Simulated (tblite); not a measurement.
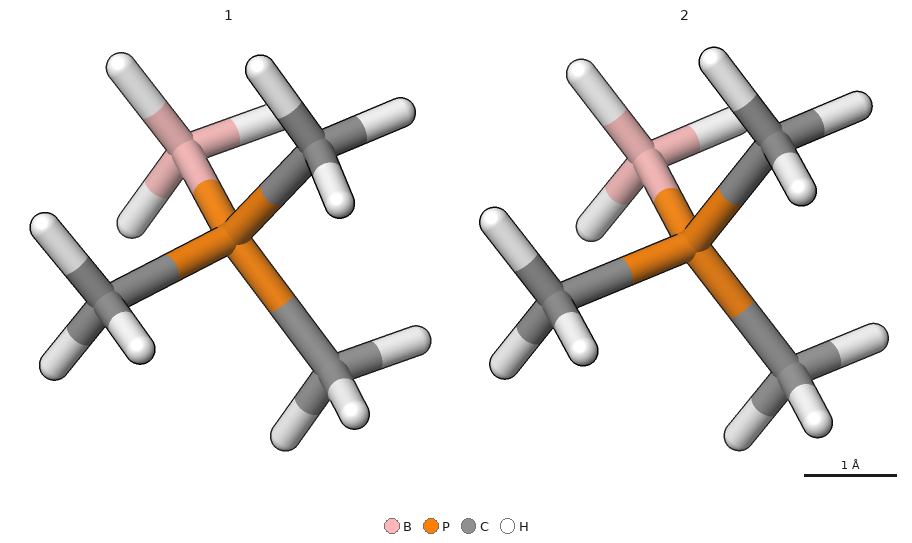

Two geometries of C$_{3}$H$_{12}$BP, drawn at one scale. One is the start of a relaxation, the other its converged end. The picture is a stick view, seen from a free direction.

Level of theory: GFN2-xTB geometry optimisation, gas phase (tblite). 

**Which one is relaxed?**

Structure 1 is the relaxed one. After 23 geometry steps the energy has fallen by 0.339 eV. The atom that moves furthest after the best rigid fit is the B atom (0.20 Å). Largest moves by element: B 0.20 Å, P 0.16 Å, H 0.15 Å, C 0.08 Å. Near-neighbour distances that change, for instance: B–P 1.881 → 1.922 Å, C–H 1.120 → 1.088 Å, C–P 1.811 → 1.836 Å, B–H 1.203 → 1.193 Å. Among the angles between lasting bonds that change: C–P–C 109.6° → 101.9°, C–P–C 109.0° → 101.9°, B–P–C 109.5° → 116.2°.
